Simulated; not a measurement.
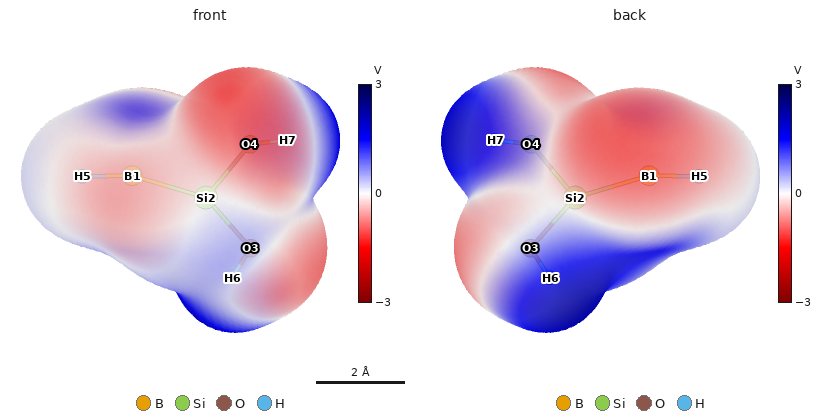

Figure 1: BH3O2Si. The molecular electrostatic potential painted on the density surface at 0.001 e/bohr³, seen from the front and from behind; the colour scale runs from red (negative) to blue (positive).

Method: RKS revPBE-D4/def2-SVP.

Input file:

```
crystal:
  periodic: [false, false, false]
  atoms:
    - { symbol: B, position_ang: [-0.89334, 1.04195, -0.02776] }
    - { symbol: Si, position_ang: [0.52712, -0.21002, 0.37155] }
    - { symbol: O, position_ang: [1.57809, -0.22435, 1.46256] }
    - { symbol: O, position_ang: [0.43206, -1.38244, -0.75561] }
    - { symbol: H, position_ang: [-0.71729, 1.96695, -0.72097] }
    - { symbol: H, position_ang: [0.5211, 0.62096, 1.54758] }
    - { symbol: H, position_ang: [1.02798, -2.1285, -0.78326] }
basis:
  gaussian: { orbitals: def2-SVP }
hamiltonian:
  xc: revpbe
  dispersion: d4
relax:
  f_tol: 0.02
  max_steps: 50
output:
  orbitals: {}
```

Command:

```sh
dft run input.yaml --threads 1 --pin off --max-ram 2048MiB --backend cpu --events-out ev --progress --plain --runs-dir out
```

The fields are those of the run's last geometry, not of the input's.

Describe the electrostatic potential map.

Answer. The most negative region (about −1.1 V) lies over O4, the most positive (about +2.2 V) over H6. O4 is a likely acceptor of a hydrogen bond.

Timing: the revPBE-D4/def2-SVP relaxation behind this (7 atoms in its input) took 71 s of wall time on one thread of Arm Neoverse N1, with a peak memory of 0.15 GiB. The host was shared with other jobs. The program was a development build.
